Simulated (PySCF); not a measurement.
**C3H2N2O3: a tour of settings**

Aim: see how C3H2N2O3 (`O=COc1ncon1`) answers to the choice of functional, basis, grid and SCF options.

Programs: PySCF 2.14.0, with density-fitted response routines of our own. Each step states its level of theory. These are calculated values for one molecule, in the gas phase or a continuum, unless marked as measured. Atoms are numbered from 0 throughout.

## Step 1: The molecule as given

10 atoms, charge 0, multiplicity 1; geometry from: GFN2-xTB.

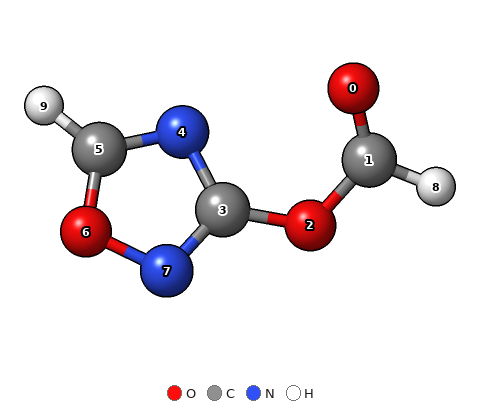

The starting geometry (oxygen red, carbon grey, nitrogen blue, hydrogen white), atoms numbered; sticks join atoms by distance.

## Step 2: Nuclear shieldings: PBE0/pcSseg-0

Job settings and geometry (Å):

```
{"job": {"kind": "nmr", "xc": "PBE0", "basis": "pcSseg-0", "pop": true}, "charge": 0, "multiplicity": 1}
O      1.778984     1.042916     1.180394
C      2.092655     0.482772     0.185317
O      1.305850    -0.285834    -0.600415
C     -0.008267    -0.379740    -0.348853
N     -0.790546     0.651398     0.077100
C     -1.961192     0.106046     0.123501
O     -1.953469    -1.169170    -0.244885
N     -0.675394    -1.485859    -0.550601
H      3.099111     0.467645    -0.260554
H     -2.878848     0.574478     0.416468
```

Method: GIAO PBE0/pcSseg-0 NMR shielding, non-relativistic, gas phase.

On the command line:

```sh
$ OMP_NUM_THREADS=1 python probes_run.py task.json out
```

The driver reads the jobs from task.json and runs them one after another.

Standard output:

```text
coarse grid: 9880 points
cycle   1  E = -448.9024517384  dE =  2.104e+00  |g| = 9.248e-01  |ddm| = 3.891e+00
cycle   2  E = -448.4264508390  dE =  4.760e-01  |g| = 1.843e+00  |ddm| = 2.694e+00
cycle   3  E = -449.0787843079  dE = -6.523e-01  |g| = 2.997e-01  |ddm| = 1.814e+00
cycle   4  E = -449.0945030914  dE = -1.572e-02  |g| = 8.529e-02  |ddm| = 3.204e-01
cycle   5  E = -449.0957249005  dE = -1.222e-03  |g| = 1.579e-02  |ddm| = 6.856e-02
cycle   6  E = -449.0957691095  dE = -4.421e-05  |g| = 6.939e-03  |ddm| = 2.127e-02
cycle   7  E = -449.0957795003  dE = -1.039e-05  |g| = 2.435e-03  |ddm| = 8.838e-03
cycle   8  E = -449.0957806404  dE = -1.140e-06  |g| = 6.604e-04  |ddm| = 2.612e-03
final grid: 99976 points
cycle   9  E = -449.0220539647  dE = -2.081e-05  |g| = 6.476e-03  |ddm| = 1.779e-02
cycle  10  E = -449.0220397696  dE =  1.420e-05  |g| = 1.100e-02  |ddm| = 1.326e-02
cycle  11  E = -449.0220616262  dE = -2.186e-05  |g| = 1.345e-03  |ddm| = 8.748e-03
cycle  12  E = -449.0220619686  dE = -3.423e-07  |g| = 3.543e-04  |ddm| = 1.426e-03
cycle  13  E = -449.0220619918  dE = -2.320e-08  |g| = 9.157e-05  |ddm| = 3.668e-04
cycle  14  E = -449.0220619928  dE = -1.076e-09  |g| = 5.907e-05  |ddm| = 1.368e-04
cycle  15  E = -449.0220619936  dE = -7.606e-10  |g| = 3.688e-06  |ddm| = 6.121e-05
converged SCF energy = -449.0220619936

GIAO shielding tensors (ppm)
atom      isotropic    diamagn.    paramagn.     s11        s22        s33       span
  0 O     -181.608     400.728    -582.336   -539.952   -320.246    315.373    855.325
  1 C       28.139     243.477    -215.339    -98.092     79.863    102.645    200.737
  2 O      117.649     412.899    -295.249    -35.836    142.074    246.710    282.547
  3 C        6.794     241.896    -235.103    -94.500     43.235     71.646    166.146
  4 N      -20.589     326.075    -346.663   -223.902    -63.639    225.775    449.677
  5 C       10.786     254.284    -243.498    -62.197      1.252     93.303    155.500
  6 O      -78.282     415.568    -493.850   -259.659   -122.551    147.365    407.025
  7 N     -128.051     318.578    -446.629   -374.650   -107.527     98.025    472.675
  8 H       24.144      24.885      -0.741     20.296     22.962     29.174      8.878
  9 H       24.317      27.551      -3.234     22.902     23.624     26.424      3.523
```

Run time: 6.4 s. Hardware: 1 thread of Arm Neoverse V1, shared host.

Shifts follow as δ = σ(reference) − σ, with reference shieldings (ppm) from runs at the same level and on the same kind of geometry: 1H TMS 33.29, 13C TMS 195.8, 15N NH3 269.1, 17O H2O 340.6. The references are single molecules in the gas phase, so shifts against H2O, NH3, PH3, H3PO4 or CFCl3 are not on the usual liquid scales and can be off by tens of ppm.

```
atoms                                              environment  σ (ppm)  δ (ppm)
   C3                           aromatic carbon bearing oxygen      6.8    189.0
   C5                 aromatic CH between two ring heteroatoms     10.8    185.0
   C1                                    ester carbonyl carbon     28.1    167.7
   H8                     hydrogen on an ester carbonyl carbon    24.14     9.15
   H9  hydrogen on an aromatic CH between two ring heteroatoms    24.32     8.98
   O0                                    ester carbonyl oxygen   -181.6    522.2
   O6                                     aromatic ring oxygen    -78.3    418.9
   O2                                      ester alkoxy oxygen    117.6    223.0
   N7                       pyridine-type nitrogen of an azole   -128.1    397.2
   N4                       pyridine-type nitrogen of an azole    -20.6    289.7
```

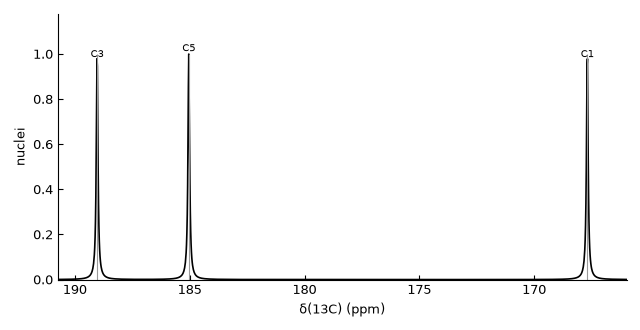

13C lines at the computed shifts, without couplings. Lines are broadened to a width of 0.09 ppm (Lorentzian).

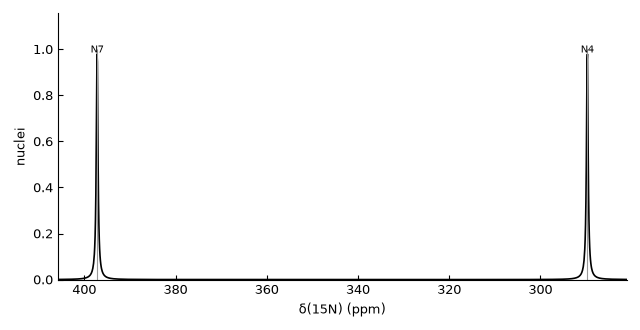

15N lines at the computed shifts, without couplings. Lines are broadened to a width of 0.43 ppm (Lorentzian).

The run also stored atomic charges by several schemes (e):

```
atoms  Mulliken    IAO  Hirshfeld  ESP fit
   O0     -0.42  -0.35      -0.21    -0.51
   C1      0.51   0.36       0.19     0.74
   O2     -0.64  -0.27      -0.07    -0.75
   C3      0.74   0.32       0.14     1.37
   N4     -0.58  -0.31      -0.20    -0.78
   C5      0.44   0.16       0.11     0.49
   O6     -0.47  -0.13      -0.01    -0.18
   N7     -0.14  -0.14      -0.13    -0.55
```

ESP fit charges:

```
atom  value (e)
  O0      -0.51
  C1       0.74
  O2      -0.75
  C3       1.37
  N4      -0.78
  C5       0.49
  O6      -0.18
  N7      -0.55
  H8       0.06
  H9       0.11
```

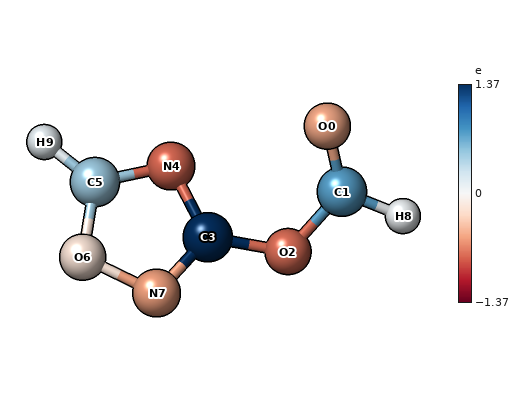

ESP fit charges, as colours on the atoms.

Mayer bond orders: O0–C1 1.89, C1–O2 0.84, O2–C3 0.89, C3–N4 1.16, N4–C5 1.52, C5–O6 0.92, O6–N7 0.88, N7–C3 1.48.

Ring of atoms C3, N4, C5, O6, N7: NICS(0) -12.4, NICS(1) -11.1, NICS(1)zz -27.1 ppm (means of both faces).

## Step 3: J couplings: PBE0/6-311G** in cyclohexane

Same as in step 2 but for these lines:

```diff
@@ -1,2 +1,2 @@
-{"job": {"kind": "nmr", "xc": "PBE0", "basis": "pcSseg-0", "pop": true}, "charge": 0, "multiplicity": 1}
+{"job": {"kind": "j", "xc": "PBE0", "basis": "6-311G**", "solvent": "cyclohexane", "scf": {"damp": 0.3, "conv": 1e-06}}, "charge": 0, "multiplicity": 1}
 O      1.778984     1.042916     1.180394
```

With the program's defaults for keys left out, this is: PBE0/6-311G** indirect spin-spin coupling, non-relativistic, IEF-PCM cyclohexane.

Standard output:

```text
damping 0.30 in the first 6 cycles
final grid: 99976 points
cycle   1  E = -450.0875318198  dE =  2.007e+00  |g| = 9.796e-01  |ddm| = 2.992e+00
cycle   2  E = -450.1047657562  dE = -1.723e-02  |g| = 9.464e-01  |ddm| = 9.762e-01
cycle   3  E = -450.1083037281  dE = -3.538e-03  |g| = 9.420e-01  |ddm| = 9.430e-01
cycle   4  E = -450.0595892275  dE =  4.871e-02  |g| = 1.059e+00  |ddm| = 1.010e+00
cycle   5  E = -450.0322769870  dE =  2.731e-02  |g| = 1.146e+00  |ddm| = 1.116e+00
cycle   6  E = -449.0201555419  dE =  1.012e+00  |g| = 2.521e+00  |ddm| = 2.072e+00
cycle   7  E = -446.6228033927  dE =  2.397e+00  |g| = 4.428e+00  |ddm| = 3.573e+00
cycle   8  E = -450.1122639437  dE = -3.489e+00  |g| = 9.139e-01  |ddm| = 2.413e+00
cycle   9  E = -450.2024514038  dE = -9.019e-02  |g| = 5.920e-01  |ddm| = 6.834e-01
cycle  10  E = -450.2640766168  dE = -6.163e-02  |g| = 9.736e-02  |ddm| = 3.252e-01
cycle  11  E = -450.2655831251  dE = -1.507e-03  |g| = 4.291e-02  |ddm| = 7.641e-02
cycle  12  E = -450.2659460568  dE = -3.629e-04  |g| = 6.701e-03  |ddm| = 2.615e-02
cycle  13  E = -450.2659542828  dE = -8.226e-06  |g| = 2.340e-03  |ddm| = 5.287e-03
cycle  14  E = -450.2659552762  dE = -9.935e-07  |g| = 8.462e-04  |ddm| = 1.658e-03
converged SCF energy = -450.2659552762

Indirect spin-spin couplings (Hz)
  i      j    bonds     total        FC       PSO       DSO        SD
  0 O    1 C    1     27.889    15.046    12.933    -0.090         -
  0 O    3 C    3     -0.273    -0.456     0.199    -0.017         -
  0 O    4 N    4      1.265     1.231     0.039     0.017    -0.021
  0 O    5 C    5     -0.251    -0.264    -0.009     0.022         -
  0 O    8 H    2     -6.595    -8.050     1.026     0.429         -
  1 C    2 O    1     40.895    35.855     5.214    -0.173         -
  1 C    3 C    2     -4.252    -4.095    -0.171     0.015         -
  1 C    4 N    3     -0.350    -0.428     0.083    -0.012     0.007
  1 C    5 C    4     -0.398    -0.364     0.045    -0.079         -
  1 C    6 O    4      0.159     0.210    -0.099     0.048         -
  1 C    7 N    3     -0.533    -0.484    -0.146     0.032     0.066
  1 C    8 H    1    220.392   219.730    -0.597     1.258         -
  1 C    9 H    5      0.166     0.265     0.219    -0.319         -
  2 O    3 C    1     17.209    14.419     2.998    -0.208         -
  2 O    4 N    2      0.005     0.522    -0.599    -0.001     0.082
  2 O    5 C    3     -0.597    -0.688     0.033     0.059         -
  2 O    7 N    2      8.163     8.242    -0.472     0.003     0.390
  2 O    8 H    2    -44.041   -44.589     0.516     0.031         -
  3 C    4 N    1      1.657    -1.567     3.795    -0.153    -0.417
  3 C    5 C    2      1.805     1.971    -0.228     0.062         -
  3 C    6 O    2      4.591     4.062     0.542    -0.013         -
  3 C    7 N    1      1.157    -3.832     6.807    -0.144    -1.673
  3 C    8 H    3      9.849     9.965     0.394    -0.510         -
  3 C    9 H    3     10.241    10.554     0.282    -0.595         -
  4 N    5 C    1      0.143    -4.058     5.487    -0.113    -1.174
  4 N    6 O    2     -2.952    -0.328    -2.696    -0.013     0.085
  4 N    7 N    2     -2.081    -1.336    -0.438    -0.008    -0.299
  4 N    8 H    4     -0.475    -0.560    -0.057     0.138     0.005
  4 N    9 H    2    -12.383   -12.967     0.433     0.189    -0.038
  5 C    6 O    1     41.654    31.810     9.997    -0.154         -
  5 C    7 N    2      0.448    -0.083     1.598     0.018    -1.086
  5 C    8 H    5      0.449     0.529     0.310    -0.390         -
  5 C    9 H    1    217.700   217.081    -0.551     1.170         -
  6 O    7 N    1    -41.835   -38.380    -3.511     0.064    -0.008
  6 O    9 H    2    -21.173   -22.558     1.196     0.189         -
  7 N    8 H    4     -1.326    -1.379    -0.115     0.138     0.029
  7 N    9 H    3      1.240     0.865     0.132     0.307    -0.064
  8 H    9 H    6     -0.320    -0.071     1.098    -1.347         -
```

Wall time 22 s (1 thread of Arm Neoverse V1, shared host); peak memory 0.81 GiB.

This basis has no tight s functions, so the Fermi-contact terms are rough.

A choice of the couplings up to four bonds, sorted by the number of bonds; isotopes 13C, 1H, 15N, 17O:

```
 pair  bonds  J (Hz)  Fermi contact (Hz)  dihedral (°)
C1–H8      1   220.4               219.7             –
C5–H9      1   217.7               217.1             –
O6–N7      1   -41.8               -38.4             –
C5–O6      1    41.7                31.8             –
C1–O2      1    40.9                35.9             –
O0–C1      1    27.9                15.0             –
O2–C3      1    17.2                14.4             –
C3–N4      1     1.7                -1.6             –
C3–N7      1     1.2                -3.8             –
O2–H8      2   -44.0               -44.6             –
O6–H9      2   -21.2               -22.6             –
N4–H9      2   -12.4               -13.0             –
O2–N7      2     8.2                 8.2             –
O0–H8      2    -6.6                -8.1             –
C3–O6      2     4.6                 4.1             –
C1–C3      2    -4.3                -4.1             –
N4–O6      2    -3.0                -0.3             –
N4–N7      2    -2.1                -1.3             –
C3–H9      3    10.2                10.6           180
C3–H8      3     9.8                10.0          -175
N7–H9      3     1.2                 0.9          -180
N7–H8      4    -1.3                -1.4             –
O0–N4      4     1.3                 1.2             –
```

The spin-dipole term was solved for some atoms only; pairs without it lack that part.

The response was solved for the nuclei of C, H, N alone, so couplings that need other nuclei can be missing.

Quadrupole couplings from the field gradients of the same density:

```
atom  isotope  eQq/h (MHz)     η
  O6      17O        -10.6  0.10
  O2      17O        -10.4  0.31
  O0      17O        9.841  0.40
  N7      14N        5.760  0.78
  N4      14N       -4.355  0.04
```

Joined with the shifts from before (PBE0/pcSseg-0, unscaled), the couplings predict the line list below for 300 MHz.

1H NMR δ 9.15 (s, 1H), 8.98 (s, 1H).

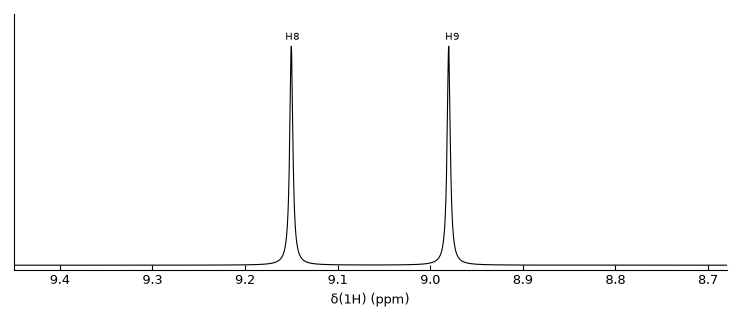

Simulated proton spectrum at 300 MHz, by exact diagonalisation of each spin system; lines 1.2 Hz wide, exchangeable protons uncoupled.

(Continued in part 2 of 2.)
